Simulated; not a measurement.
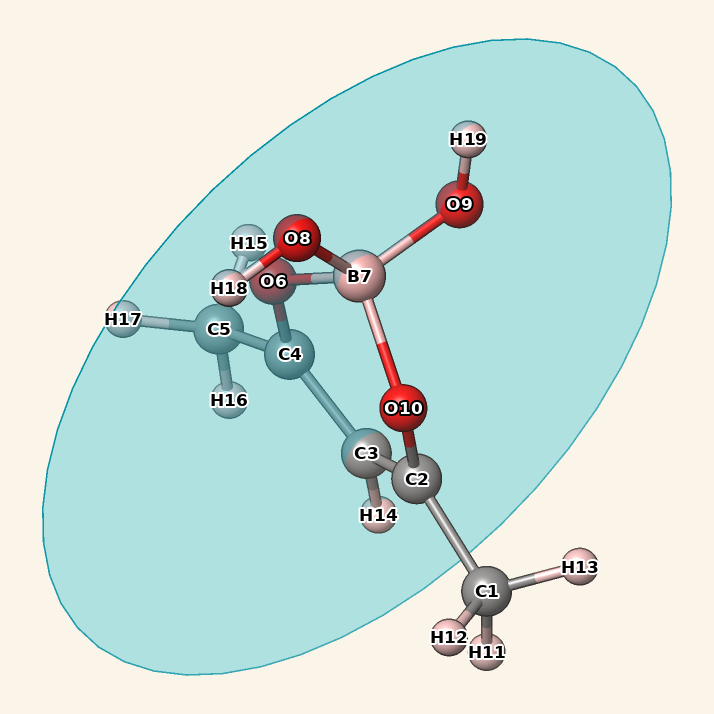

A disc through the centre of mass is drawn in. Atoms fade into the background with distance from the viewer. Computed geometry: PBE0-D4/def2-TZVP optimisation. No frequency run is at hand to confirm it as a minimum.

### Is the plane of the disc a mirror plane of the structure?

Yes. The reflection leaves C3, B7, O8, O9, H14, H18, H19 in place and moves C1 ↔ C5; C2 ↔ C4; O6 ↔ O10; H11 ↔ H16; H12 ↔ H17; H13 ↔ H15. The point group is Cs.

The PBE0-D4/def2-TZVP relaxation behind this took 55 s of wall time on one NVIDIA H100 GPU, with 5 threads of AMD EPYC 7R13. Shared host and GPU; development build.
